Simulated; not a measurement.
# States layer by layer in Na/Pd(111)

The density of states of Na/Pd(111), projected onto the atoms of each layer (PBE, 6 × 6 k-points in the plane). Symbols along the top name the layers, the dashed line is the Fermi level. The brightest or darkest 1 % of values share one colour.

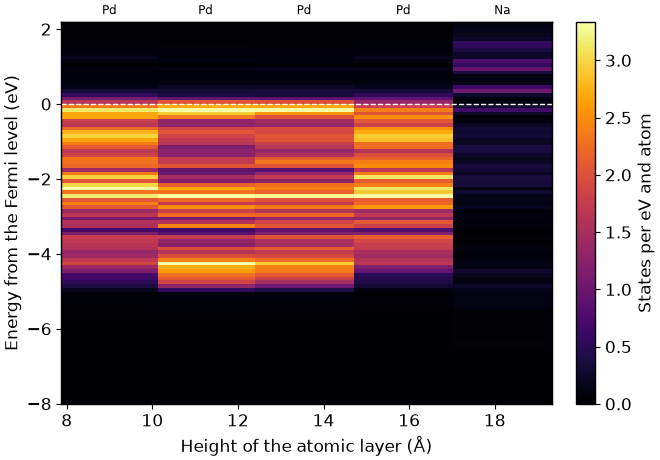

Within 1 eV of the Fermi level the Pd layer at 9.0 Å has the most states, 1.45 per eV and atom, and the Na layer at 18.2 Å (one atom a cell, where full layers have four) the fewest, 0.32. There is one Na atom to 26.2 Å² of surface. Na sits on the upper face alone, in fcc hollows; whether it would rather sit elsewhere isn't told here. The lower face is bare. Only some of the empty bands were computed, so the map stops below the last of them and may lack states near its top.

The run (relaxation of atoms and DOS, PBE, NaPd16, 17 atoms, k-mesh 6×6×1, cutoff 420 eV) took 2.6 min on 4 threads of Arm Neoverse V1, shared host.
